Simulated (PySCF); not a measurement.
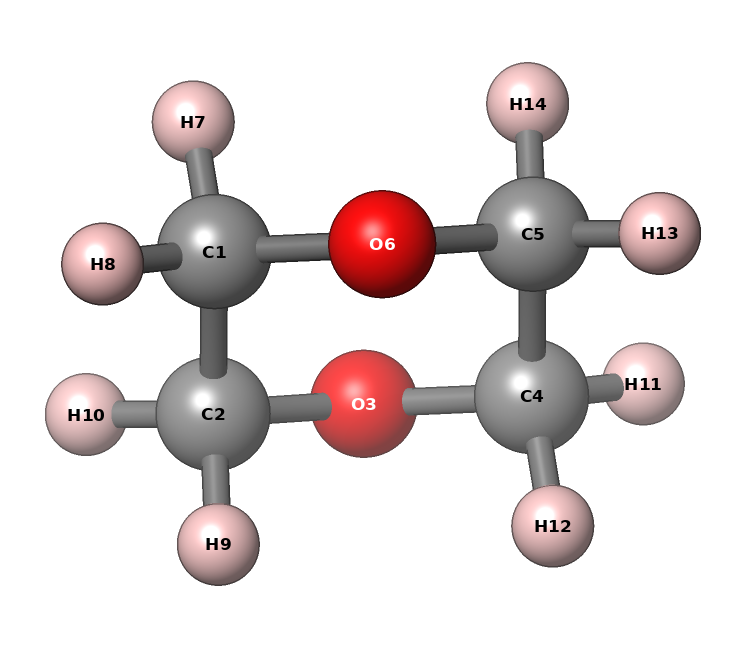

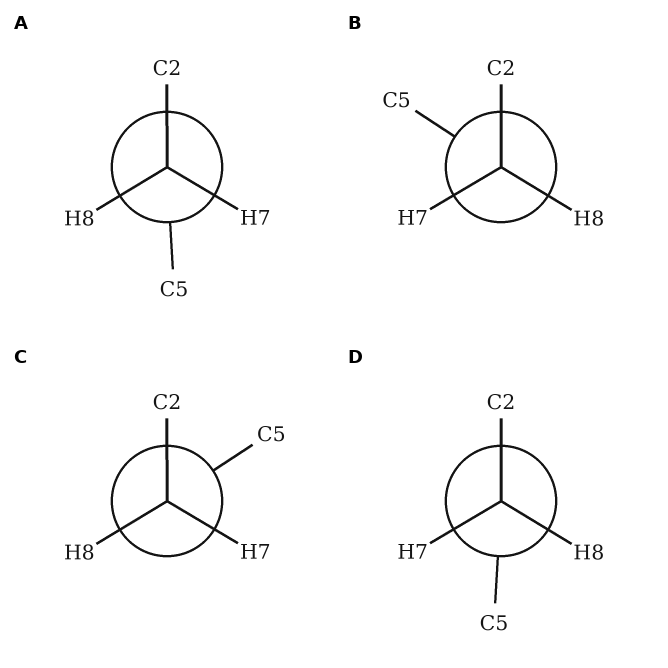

Depth is shown by fading: the farther an atom, the more it takes the colour of the background. Bonds that would overlap in a projection are set slightly apart. Computed geometry: PBE0-D3(BJ)/def2-SVP optimisation. No frequency run is at hand to confirm it as a minimum.

Which Newman projection shows the view along C1–O6, with C1 in front?

C. The torsion angle C2–C1–O6–C5 is 57°, synclinal (gauche).

Cost: the PBE0-D3(BJ)/def2-SVP geometry optimisation behind this (14 atoms in its input) needed 21 s on one thread (processor not recorded).
